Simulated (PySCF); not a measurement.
# C2H7BF2Si: core binding energies at several levels of theory, part 2 of 4

PySCF 2.14.0. Atoms count from 0. Earlier steps stand in the parts before.

### Step 5. X-ray photoelectron lines: PBE0, X2C

The job: settings as JSON, then the geometry in Å.

```
{"job": {"kind": "xps", "xc": "PBE0"}, "charge": 0, "multiplicity": 1}
C     -0.977437    -1.124883    -0.553439
C     -0.522801     0.175015     0.116742
Si     1.149649    -0.044193     0.996348
B     -0.389887     1.383050    -0.848028
F     -0.387927     2.631568    -0.409166
F     -0.238798     1.225610    -2.153456
H     -0.281416    -1.427217    -1.350878
H     -1.969558    -1.013663    -1.018118
H     -1.041362    -1.957152     0.164327
H     -1.205911     0.475857     0.932157
H      1.051523    -1.183306     1.959077
H      2.214488    -0.354086    -0.006894
H      1.523609     1.199843     1.732433
```

Level: delta-SCF UKS PBE0, pcX-2 on the ionised atom, pcseg-1 elsewhere, spin-free X2C.

Log:

```text
ground state, core basis on atom 0 (C), 154 functions
  cycle   1  E = -594.77303255  |g| = 5.62e-01
  cycle   2  E = -594.73982173  |g| = 7.37e-01
  cycle   3  E = -594.83257092  |g| = 4.24e-02
  cycle   4  E = -594.83278718  |g| = 2.54e-02
  cycle   5  E = -594.83293675  |g| = 3.72e-03
  cycle   6  E = -594.83294001  |g| = 5.04e-04
  cycle   7  E = -594.83294011  |g| = 2.41e-04
  E(ground) = -594.83276017 Eh
hole in C 1s of atom 0
  cycle   1  E = -583.60274489  |g| = 1.51e+00
  cycle   2  E = -583.28157104  |g| = 1.56e+00
  cycle   3  E = -584.12947949  |g| = 2.43e-01
  cycle   4  E = -584.15247074  |g| = 5.56e-02
  cycle   5  E = -584.15336046  |g| = 2.75e-02
  cycle   6  E = -584.15361070  |g| = 4.33e-03
  cycle   7  E = -584.15362214  |g| = 2.01e-03
  cycle   8  E = -584.15362501  |g| = 1.19e-03
  cycle   9  E = -584.15362690  |g| = 3.63e-04
  E(ion) = -584.15342601 Eh   <S^2> = 0.7631   hole on atom = 1.000   binding energy = 290.599 eV
ground state, core basis on atom 1 (C), 154 functions
  cycle   1  E = -594.83464939  |g| = 5.81e-02
  cycle   2  E = -594.83463948  |g| = 1.42e-02
  cycle   3  E = -594.83463587  |g| = 1.53e-02
  cycle   4  E = -594.83468845  |g| = 1.36e-03
  cycle   5  E = -594.83468852  |g| = 1.65e-04
  E(ground) = -594.83438354 Eh
hole in C 1s of atom 1
  cycle   1  E = -583.60768162  |g| = 1.52e+00
  cycle   2  E = -583.12564293  |g| = 1.70e+00
  cycle   3  E = -584.14235330  |g| = 2.91e-01
  cycle   4  E = -584.17084232  |g| = 1.33e-01
  cycle   5  E = -584.17620557  |g| = 2.90e-02
  cycle   6  E = -584.17651884  |g| = 3.42e-03
  cycle   7  E = -584.17652707  |g| = 1.69e-03
  cycle   8  E = -584.17652979  |g| = 7.58e-04
  cycle   9  E = -584.17652979  |g| = 2.31e-04
  E(ion) = -584.17617352 Eh   <S^2> = 0.7628   hole on atom = 1.000   binding energy = 290.025 eV
ground state, core basis on atom 2 (Si), 165 functions
  cycle   1  E = -594.89914513  |g| = 2.08e-01
  cycle   2  E = -594.89917851  |g| = 2.98e-02
  cycle   3  E = -594.89915605  |g| = 2.66e-02
  cycle   4  E = -594.89930499  |g| = 5.27e-03
  cycle   5  E = -594.89930988  |g| = 7.41e-04
  cycle   6  E = -594.89931007  |g| = 1.13e-04
  E(ground) = -594.89907194 Eh
hole in Si 1s of atom 2
  cycle   1  E = -526.03631348  |g| = 4.38e+00
  cycle   2  E = -526.53153005  |g| = 1.85e+00
  cycle   3  E = -527.00546416  |g| = 4.64e-01
  cycle   4  E = -527.09935170  |g| = 1.63e-01
  cycle   5  E = -527.11361665  |g| = 3.99e-02
  cycle   6  E = -527.11439748  |g| = 9.05e-03
  cycle   7  E = -527.11442982  |g| = 3.80e-03
  cycle   8  E = -527.11443455  |g| = 8.34e-04
  cycle   9  E = -527.11443393  |g| = 2.12e-04
  E(ion) = -527.11417453 Eh   <S^2> = 0.7520   hole on atom = 1.000   binding energy = 1844.521 eV
hole in Si 2p of atom 2
  cycle   1  E = -590.64642016  |g| = 1.22e+00
  cycle   2  E = -590.72641762  |g| = 8.84e-01
  cycle   3  E = -590.96416563  |g| = 1.29e-01
  cycle   4  E = -590.97246396  |g| = 5.45e-02
  cycle   5  E = -590.97383527  |g| = 1.77e-02
  cycle   6  E = -590.97399705  |g| = 3.19e-03
  cycle   7  E = -590.97400055  |g| = 1.38e-03
  cycle   8  E = -590.97400096  |g| = 4.61e-04
  E(ion) = -590.97374592 Eh   <S^2> = 0.7531   hole on atom = 1.002   binding energy = 106.814 eV
  2p3/2 = 106.604 eV   2p1/2 = 107.220 eV
ground state, core basis on atom 3 (B), 154 functions
  cycle   1  E = -594.83698128  |g| = 5.07e-02
  cycle   2  E = -594.83698591  |g| = 2.82e-02
  cycle   3  E = -594.83707946  |g| = 1.75e-02
  cycle   4  E = -594.83712810  |g| = 2.51e-03
  cycle   5  E = -594.83712903  |g| = 3.76e-04
  E(ground) = -594.83692223 Eh
hole in B 1s of atom 3
  cycle   1  E = -587.14532881  |g| = 1.17e+00
  cycle   2  E = -585.42757243  |g| = 1.77e+00
  cycle   3  E = -587.37501257  |g| = 4.64e-01
  cycle   4  E = -587.52508329  |g| = 8.93e-02
  cycle   5  E = -587.52878438  |g| = 5.27e-02
  cycle   6  E = -587.52980076  |g| = 2.26e-02
  cycle   7  E = -587.52999563  |g| = 6.42e-03
  cycle   8  E = -587.53002400  |g| = 3.56e-03
  cycle   9  E = -587.53003737  |g| = 1.36e-03
  cycle  10  E = -587.53004205  |g| = 7.39e-04
  cycle  11  E = -587.53004333  |g| = 5.04e-04
  cycle  12  E = -587.53004339  |g| = 1.34e-04
  E(ion) = -587.52980768 Eh   <S^2> = 0.7745   hole on atom = 1.000   binding energy = 198.837 eV
ground state, core basis on atom 4 (F), 154 functions
  cycle   1  E = -594.88465458  |g| = 1.12e-01
  cycle   2  E = -594.88448970  |g| = 4.92e-02
  cycle   3  E = -594.88450968  |g| = 4.80e-02
  cycle   4  E = -594.88483590  |g| = 2.14e-03
  cycle   5  E = -594.88483593  |g| = 2.93e-04
  E(ground) = -594.88438350 Eh
hole in F 1s of atom 4
  cycle   1  E = -568.54567937  |g| = 2.60e+00
  cycle   2  E = -568.70221953  |g| = 1.95e+00
  cycle   3  E = -569.41317478  |g| = 2.87e-01
  cycle   4  E = -569.42037597  |g| = 2.19e-01
  cycle   5  E = -569.43726022  |g| = 1.69e-02
  cycle   6  E = -569.43730864  |g| = 1.11e-02
  cycle   7  E = -569.43737124  |g| = 8.20e-04
  cycle   8  E = -569.43737148  |g| = 3.65e-04
  E(ion) = -569.43715490 Eh   <S^2> = 0.7548   hole on atom = 1.000   binding energy = 692.454 eV
```

Wall time 52 s (1 thread of Arm Neoverse V1, shared host); peak memory 0.64 GiB.

The holes in one table. −ε is the ground-state orbital energy:

```csv
hole,stands for,environment,ΔSCF (eV; 2p as the shell's mean),−ε (eV),⟨S²⟩
C1s on C0,C0,methyl carbon,290.60,278.6,0.763
C1s on C1,C1,sp3 CH bonded to B and Si,290.02,278.5,0.763
Si1s on Si2,Si2,"silicon bonded to C, 3 H",1844.52,1806.8,0.752
Si2p on Si2,Si2,"silicon bonded to C, 3 H",106.81,99.7,0.753
B1s on B3,B3,"boron bonded to C, 2 F",198.84,187.2,0.775
F1s on F4,"F4, F5",fluorine bonded to B,692.45,674.9,0.755
```

Each hole run stands for the others of its class of like atoms.

With the spin-orbit splitting: Si2 2p3/2 106.60, 2p1/2 107.22 eV. The table gives each 2p level as the mean over the whole 2p shell (two parts 2p3/2, one part 2p1/2), which differs a little from the single hole in the log.

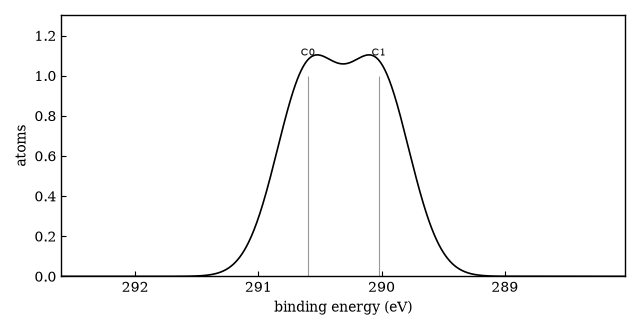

The C1s photoelectron lines, weighted by the number of atoms. Lines are broadened to a width of 0.60 eV (Gaussian).

### Step 6. Core-electron binding energies: PBE, X2C

Same as in step 5 but for these lines:

```diff
@@ -1,2 +1,2 @@
-{"job": {"kind": "xps", "xc": "PBE0"}, "charge": 0, "multiplicity": 1}
+{"job": {"kind": "xps", "xc": "PBE"}, "charge": 0, "multiplicity": 1}
 C     -0.977437    -1.124883    -0.553439
```

Method: delta-SCF UKS PBE, pcX-2 on the ionised atom, pcseg-1 elsewhere, spin-free X2C.

Log:

```text
ground state, core basis on atom 0 (C), 154 functions
  cycle   1  E = -594.69762685  |g| = 6.50e-01
  cycle   2  E = -594.54182478  |g| = 1.11e+00
  cycle   3  E = -594.78616592  |g| = 6.24e-02
  cycle   4  E = -594.78677200  |g| = 3.86e-02
  cycle   5  E = -594.78706329  |g| = 8.07e-03
  cycle   6  E = -594.78707923  |g| = 1.89e-03
  cycle   7  E = -594.78708072  |g| = 7.88e-04
  cycle   8  E = -594.78707944  |g| = 2.17e-04
  E(ground) = -594.78683219 Eh
hole in C 1s of atom 0
  cycle   1  E = -583.57002180  |g| = 1.52e+00
  cycle   2  E = -582.65940639  |g| = 1.99e+00
  cycle   3  E = -584.07285402  |g| = 3.42e-01
  cycle   4  E = -584.11101373  |g| = 1.78e-01
  cycle   5  E = -584.12093182  |g| = 6.93e-02
  cycle   6  E = -584.12258009  |g| = 1.25e-02
  cycle   7  E = -584.12263495  |g| = 5.81e-03
  cycle   8  E = -584.12264626  |g| = 1.60e-03
  cycle   9  E = -584.12264791  |g| = 4.46e-04
  E(ion) = -584.12238233 Eh   <S^2> = 0.7606   hole on atom = 1.000   binding energy = 290.194 eV
ground state, core basis on atom 1 (C), 154 functions
  cycle   1  E = -594.78825754  |g| = 7.22e-02
  cycle   2  E = -594.78818067  |g| = 2.26e-02
  cycle   3  E = -594.78803743  |g| = 3.35e-02
  cycle   4  E = -594.78830203  |g| = 3.12e-03
  cycle   5  E = -594.78830369  |g| = 4.96e-04
  E(ground) = -594.78789392 Eh
hole in C 1s of atom 1
  cycle   1  E = -583.57334552  |g| = 1.53e+00
  cycle   2  E = -582.40789596  |g| = 2.16e+00
  cycle   3  E = -584.07406023  |g| = 4.16e-01
  cycle   4  E = -584.11510869  |g| = 2.99e-01
  cycle   5  E = -584.14268915  |g| = 6.36e-02
  cycle   6  E = -584.14429802  |g| = 6.99e-03
  cycle   7  E = -584.14431879  |g| = 2.84e-03
  cycle   8  E = -584.14432380  |g| = 8.58e-04
  cycle   9  E = -584.14432452  |g| = 2.44e-04
  E(ion) = -584.14385512 Eh   <S^2> = 0.7606   hole on atom = 1.000   binding energy = 289.639 eV
ground state, core basis on atom 2 (Si), 165 functions
  cycle   1  E = -594.85385171  |g| = 2.67e-01
  cycle   2  E = -594.85382684  |g| = 4.47e-02
  cycle   3  E = -594.85364124  |g| = 4.54e-02
  cycle   4  E = -594.85403173  |g| = 1.35e-02
  cycle   5  E = -594.85407483  |g| = 2.18e-03
  cycle   6  E = -594.85407313  |g| = 4.25e-04
  E(ground) = -594.85375213 Eh
hole in Si 1s of atom 2
  cycle   1  E = -526.02443829  |g| = 4.42e+00
  cycle   2  E = -526.02113004  |g| = 2.30e+00
  cycle   3  E = -526.72213980  |g| = 8.09e-01
  cycle   4  E = -527.04485572  |g| = 3.43e-01
  cycle   5  E = -527.10447292  |g| = 1.23e-01
  cycle   6  E = -527.11133026  |g| = 3.54e-02
  cycle   7  E = -527.11171288  |g| = 1.93e-02
  cycle   8  E = -527.11183994  |g| = 3.57e-03
  cycle   9  E = -527.11184453  |g| = 7.44e-04
  cycle  10  E = -527.11184453  |g| = 4.91e-04
  E(ion) = -527.11150097 Eh   <S^2> = 0.7515   hole on atom = 1.000   binding energy = 1843.361 eV
hole in Si 2p of atom 2
  cycle   1  E = -590.61050562  |g| = 1.23e+00
  cycle   2  E = -590.42253452  |g| = 1.19e+00
  cycle   3  E = -590.90138755  |g| = 2.53e-01
  cycle   4  E = -590.93465881  |g| = 1.14e-01
  cycle   5  E = -590.94008236  |g| = 4.90e-02
  cycle   6  E = -590.94127975  |g| = 1.27e-02
  cycle   7  E = -590.94133347  |g| = 3.20e-03
  cycle   8  E = -590.94133822  |g| = 8.06e-04
  cycle   9  E = -590.94133867  |g| = 4.23e-04
  E(ion) = -590.94099839 Eh   <S^2> = 0.7519   hole on atom = 1.002   binding energy = 106.471 eV
  2p3/2 = 106.257 eV   2p1/2 = 106.880 eV
ground state, core basis on atom 3 (B), 154 functions
  cycle   1  E = -594.79031863  |g| = 6.34e-02
  cycle   2  E = -594.79011874  |g| = 4.76e-02
  cycle   3  E = -594.79039957  |g| = 3.17e-02
  cycle   4  E = -594.79055304  |g| = 6.71e-03
  cycle   5  E = -594.79056258  |g| = 1.19e-03
  cycle   6  E = -594.79056340  |g| = 2.13e-04
  E(ground) = -594.79025468 Eh
hole in B 1s of atom 3
  cycle   1  E = -587.11629014  |g| = 1.18e+00
  cycle   2  E = -584.84789445  |g| = 2.11e+00
  cycle   3  E = -587.34809620  |g| = 4.68e-01
  cycle   4  E = -587.49134916  |g| = 1.67e-01
  cycle   5  E = -587.50354813  |g| = 1.18e-01
  cycle   6  E = -587.50910501  |g| = 4.79e-02
  cycle   7  E = -587.51011245  |g| = 8.71e-03
  cycle   8  E = -587.51014258  |g| = 4.01e-03
  cycle   9  E = -587.51015112  |g| = 7.77e-04
  cycle  10  E = -587.51015156  |g| = 4.29e-04
  E(ion) = -587.50981079 Eh   <S^2> = 0.7747   hole on atom = 1.000   binding energy = 198.111 eV
ground state, core basis on atom 4 (F), 154 functions
  cycle   1  E = -594.83773813  |g| = 1.41e-01
  cycle   2  E = -594.83689515  |g| = 8.73e-02
  cycle   3  E = -594.83665069  |g| = 9.68e-02
  cycle   4  E = -594.83803136  |g| = 6.59e-03
  cycle   5  E = -594.83804293  |g| = 1.07e-03
  cycle   6  E = -594.83804350  |g| = 3.53e-04
  E(ground) = -594.83737005 Eh
hole in F 1s of atom 4
  cycle   1  E = -568.50536562  |g| = 2.61e+00
  cycle   2  E = -568.18432031  |g| = 2.37e+00
  cycle   3  E = -569.29449804  |g| = 5.24e-01
  cycle   4  E = -569.30395335  |g| = 5.01e-01
  cycle   5  E = -569.40111452  |g| = 5.94e-02
  cycle   6  E = -569.40166110  |g| = 4.32e-02
  cycle   7  E = -569.40258440  |g| = 4.75e-03
  cycle   8  E = -569.40259716  |g| = 1.76e-03
  cycle   9  E = -569.40259914  |g| = 2.82e-04
  E(ion) = -569.40225672 Eh   <S^2> = 0.7539   hole on atom = 1.000   binding energy = 692.125 eV
```

Wall time 28 s (1 thread of Arm Neoverse V1, shared host); peak memory 0.59 GiB.

The holes in one table. −ε is the ground-state orbital energy:

```csv
hole,stands for,environment,ΔSCF (eV; 2p as the shell's mean),−ε (eV),⟨S²⟩
C1s on C0,C0,methyl carbon,290.19,269.4,0.761
C1s on C1,C1,sp3 CH bonded to B and Si,289.64,269.3,0.761
Si1s on Si2,Si2,"silicon bonded to C, 3 H",1843.36,1783.6,0.751
Si2p on Si2,Si2,"silicon bonded to C, 3 H",106.46,94.2,0.752
B1s on B3,B3,"boron bonded to C, 2 F",198.11,179.5,0.775
F1s on F4,"F4, F5",fluorine bonded to B,692.12,660.9,0.754
```

Each hole run stands for the others of its class of like atoms.

With the spin-orbit splitting: Si2 2p3/2 106.26, 2p1/2 106.88 eV. The table gives each 2p level as the mean over the whole 2p shell (two parts 2p3/2, one part 2p1/2), which differs a little from the single hole in the log.

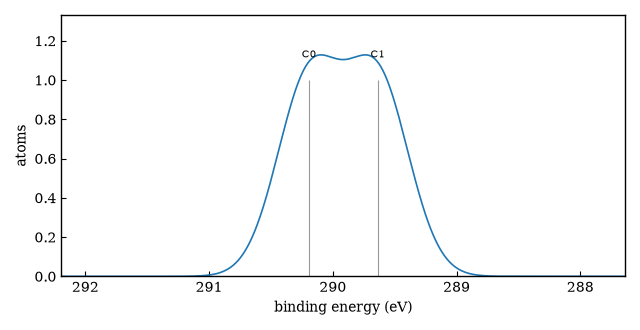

The C1s photoelectron lines, weighted by the number of atoms. Lines are broadened to a width of 0.60 eV (Gaussian).

### Step 7. Core-electron binding energies: HF, X2C

Same as in step 6 but for these lines:

```diff
@@ -1,2 +1,2 @@
-{"job": {"kind": "xps", "xc": "PBE"}, "charge": 0, "multiplicity": 1}
+{"job": {"kind": "xps", "xc": "HF"}, "charge": 0, "multiplicity": 1}
 C     -0.977437    -1.124883    -0.553439
```

With the program's defaults for keys left out, this is: delta-SCF UKS HF, pcX-2 on the ionised atom, pcseg-1 elsewhere, spin-free X2C.

Log:

```text
ground state, core basis on atom 0 (C), 154 functions
  cycle   1  E = -593.00924278  |g| = 6.15e-01
  cycle   2  E = -593.09026006  |g| = 3.16e-01
  cycle   3  E = -593.10757983  |g| = 6.49e-02
  cycle   4  E = -593.10892609  |g| = 1.04e-02
  cycle   5  E = -593.10897187  |g| = 2.11e-03
  cycle   6  E = -593.10897488  |g| = 5.44e-04
  cycle   7  E = -593.10897506  |g| = 1.48e-04
  E(ground) = -593.10897506 Eh
hole in C 1s of atom 0
  cycle   1  E = -581.86485657  |g| = 1.49e+00
  cycle   2  E = -582.22438960  |g| = 7.53e-01
  cycle   3  E = -582.40990580  |g| = 1.02e-01
  cycle   4  E = -582.41432218  |g| = 2.13e-02
  cycle   5  E = -582.41492132  |g| = 1.39e-02
  cycle   6  E = -582.41530410  |g| = 7.58e-03
  cycle   7  E = -582.41543335  |g| = 2.47e-03
  cycle   8  E = -582.41544524  |g| = 7.80e-04
  cycle   9  E = -582.41544601  |g| = 2.50e-04
  E(ion) = -582.41544601 Eh   <S^2> = 0.7872   hole on atom = 1.000   binding energy = 290.986 eV
ground state, core basis on atom 1 (C), 154 functions
  cycle   1  E = -593.11239859  |g| = 2.74e-02
  cycle   2  E = -593.11248058  |g| = 4.05e-03
  cycle   3  E = -593.11248455  |g| = 1.65e-03
  cycle   4  E = -593.11248524  |g| = 3.12e-04
  E(ground) = -593.11248524 Eh
hole in C 1s of atom 1
  cycle   1  E = -581.88322983  |g| = 1.50e+00
  cycle   2  E = -582.22383474  |g| = 8.11e-01
  cycle   3  E = -582.44337557  |g| = 1.13e-01
  cycle   4  E = -582.44859516  |g| = 2.54e-02
  cycle   5  E = -582.44906776  |g| = 1.51e-02
  cycle   6  E = -582.44940388  |g| = 7.76e-03
  cycle   7  E = -582.44954832  |g| = 2.18e-03
  cycle   8  E = -582.44955869  |g| = 6.66e-04
  cycle   9  E = -582.44955938  |g| = 2.80e-04
  E(ion) = -582.44955938 Eh   <S^2> = 0.7824   hole on atom = 1.000   binding energy = 290.153 eV
ground state, core basis on atom 2 (Si), 165 functions
  cycle   1  E = -593.17677340  |g| = 7.27e-02
  cycle   2  E = -593.17697183  |g| = 8.76e-03
  cycle   3  E = -593.17698681  |g| = 3.58e-03
  cycle   4  E = -593.17699030  |g| = 7.81e-04
  cycle   5  E = -593.17699060  |g| = 2.44e-04
  E(ground) = -593.17699060 Eh
hole in Si 1s of atom 2
  cycle   1  E = -524.22668529  |g| = 4.32e+00
  cycle   2  E = -525.17689265  |g| = 1.01e+00
  cycle   3  E = -525.27537464  |g| = 8.31e-02
  cycle   4  E = -525.27737451  |g| = 1.81e-02
  cycle   5  E = -525.27755908  |g| = 5.61e-03
  cycle   6  E = -525.27760126  |g| = 2.84e-03
  cycle   7  E = -525.27761639  |g| = 1.61e-03
  cycle   8  E = -525.27762400  |g| = 7.54e-04
  cycle   9  E = -525.27762562  |g| = 3.56e-04
  E(ion) = -525.27762562 Eh   <S^2> = 0.7551   hole on atom = 1.000   binding energy = 1847.636 eV
hole in Si 2p of atom 2
  cycle   1  E = -588.93833978  |g| = 1.20e+00
  cycle   2  E = -589.22812408  |g| = 3.97e-01
  cycle   3  E = -589.25686562  |g| = 3.05e-02
  cycle   4  E = -589.25745233  |g| = 1.24e-02
  cycle   5  E = -589.25760656  |g| = 6.20e-03
  cycle   6  E = -589.25768339  |g| = 3.35e-03
  cycle   7  E = -589.25771062  |g| = 1.61e-03
  cycle   8  E = -589.25771813  |g| = 6.19e-04
  cycle   9  E = -589.25771892  |g| = 2.61e-04
  E(ion) = -589.25771892 Eh   <S^2> = 0.7620   hole on atom = 1.002   binding energy = 106.649 eV
  2p3/2 = 106.453 eV   2p1/2 = 107.047 eV
ground state, core basis on atom 3 (B), 154 functions
  cycle   1  E = -593.11468734  |g| = 3.77e-02
  cycle   2  E = -593.11490823  |g| = 8.99e-03
  cycle   3  E = -593.11492022  |g| = 4.44e-03
  cycle   4  E = -593.11492356  |g| = 5.36e-04
  cycle   5  E = -593.11492369  |g| = 1.64e-04
  E(ground) = -593.11492369 Eh
hole in B 1s of atom 3
  cycle   1  E = -585.40406495  |g| = 1.15e+00
  cycle   2  E = -585.67021676  |g| = 4.98e-01
  cycle   3  E = -585.75790452  |g| = 1.57e-01
  cycle   4  E = -585.76674737  |g| = 3.12e-02
  cycle   5  E = -585.76735257  |g| = 1.28e-02
  cycle   6  E = -585.76759429  |g| = 6.28e-03
  cycle   7  E = -585.76766503  |g| = 3.21e-03
  cycle   8  E = -585.76768655  |g| = 1.50e-03
  cycle   9  E = -585.76769392  |g| = 7.22e-04
  cycle  10  E = -585.76769608  |g| = 4.13e-04
  E(ion) = -585.76769608 Eh   <S^2> = 0.7738   hole on atom = 1.000   binding energy = 199.928 eV
ground state, core basis on atom 4 (F), 154 functions
  cycle   1  E = -593.16463764  |g| = 3.89e-02
  cycle   2  E = -593.16472941  |g| = 8.99e-03
  cycle   3  E = -593.16473912  |g| = 4.55e-03
  cycle   4  E = -593.16474215  |g| = 4.95e-04
  E(ground) = -593.16474215 Eh
hole in F 1s of atom 4
  cycle   1  E = -566.83176330  |g| = 2.56e+00
  cycle   2  E = -567.50190202  |g| = 1.13e+00
  cycle   3  E = -567.70599292  |g| = 8.27e-02
  cycle   4  E = -567.70766882  |g| = 2.19e-02
  cycle   5  E = -567.70787763  |g| = 1.11e-02
  cycle   6  E = -567.70794829  |g| = 3.07e-03
  cycle   7  E = -567.70795453  |g| = 7.74e-04
  cycle   8  E = -567.70795495  |g| = 2.76e-04
  E(ion) = -567.70795495 Eh   <S^2> = 0.7603   hole on atom = 1.000   binding energy = 692.714 eV
```

It took 31 s on 1 thread of Arm Neoverse V1, shared host; peak memory 0.53 GiB.

The holes in one table. −ε is the ground-state orbital energy:

```csv
hole,stands for,environment,ΔSCF (eV; 2p as the shell's mean),−ε (eV),⟨S²⟩
C1s on C0,C0,methyl carbon,290.99,306.0,0.787
C1s on C1,C1,sp3 CH bonded to B and Si,290.15,305.6,0.782
Si1s on Si2,Si2,"silicon bonded to C, 3 H",1847.64,1876.2,0.755
Si2p on Si2,Si2,"silicon bonded to C, 3 H",106.65,115.3,0.762
B1s on B3,B3,"boron bonded to C, 2 F",199.93,209.8,0.774
F1s on F4,"F4, F5",fluorine bonded to B,692.71,716.6,0.760
```

Each hole run stands for the others of its class of like atoms.

With the spin-orbit splitting: Si2 2p3/2 106.45, 2p1/2 107.05 eV. The table gives each 2p level as the mean over the whole 2p shell (two parts 2p3/2, one part 2p1/2), which differs a little from the single hole in the log.

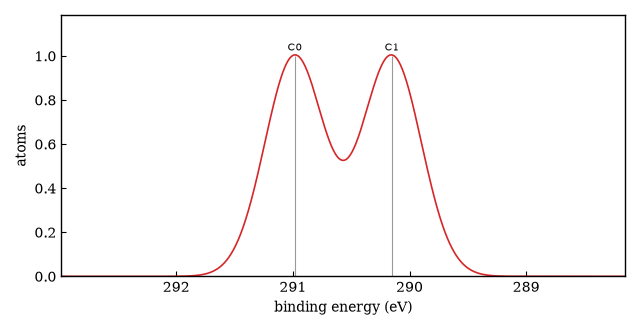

The C1s photoelectron lines, weighted by the number of atoms. Lines are broadened to a width of 0.60 eV (Gaussian).

[end of part 2 of 4]
